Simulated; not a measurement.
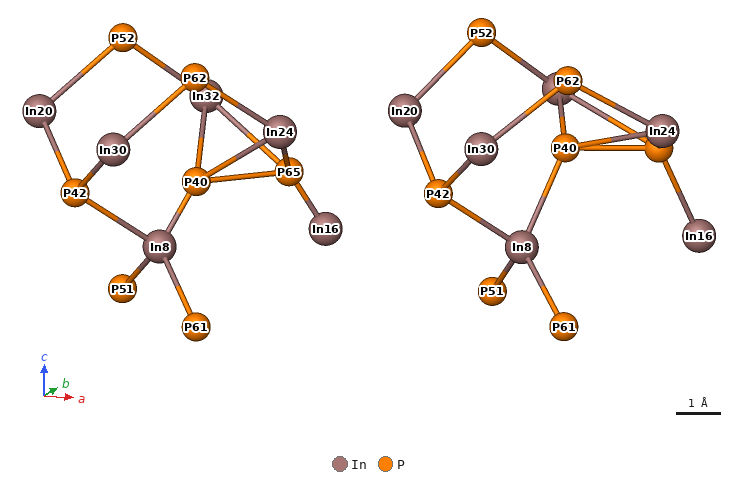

Two geometries of a defect cell of composition In32P33 (cell charge −2), drawn at one scale. One is the start of a relaxation, the other its converged end. A ball-and-stick model of the atoms within 4.2 Å of the atom that moves most (axes of the cell of the calculation (origin shifted)), seen slightly off an axis.

The calculation used DFT, PBEsol, PAW, plane waves. (plane-wave cutoff 420 eV; k-point mesh 1 × 1 × 1; mesh shifted by (0.25, 0.25, 0.25); collinear spin; atoms relaxed in a fixed cell; force threshold 0.03 eV/Å; at most 80 steps)

Question: Which of the two is the end point?

Answer: The right one is the relaxed one. The energy falls by 16.234 eV per cell of the calculation in 15 geometry steps. Largest force component: 29 eV/Å at the start, 0.013 eV/Å at the end. The atom that moves furthest is P40 (0.77 Å along [0 1 3]). By element the largest moves are P 0.77 Å, In 0.44 Å. The cell doesn't change. Among the contacts that change: In8–P40 1.703 → 2.476 Å, In16–P65 1.690 → 2.458 Å, In32–P65 2.776 → 3.121 Å, In32–P40 2.760 → 2.472 Å. Among the angles between lasting bonds that change: In24–P40–In32 95.3° → 122.5°, In8–P40–In24 131.3° → 112.5°, In32–P40–P65 65.8° → 84.2°. The run took 19 s on 1 × NVIDIA GB200 with 8 threads of Arm Neoverse-V2, peak memory 2.1 GiB.

Limits of the set-up: the cell is charged, on a uniform background, and energies carry no finite-size correction.
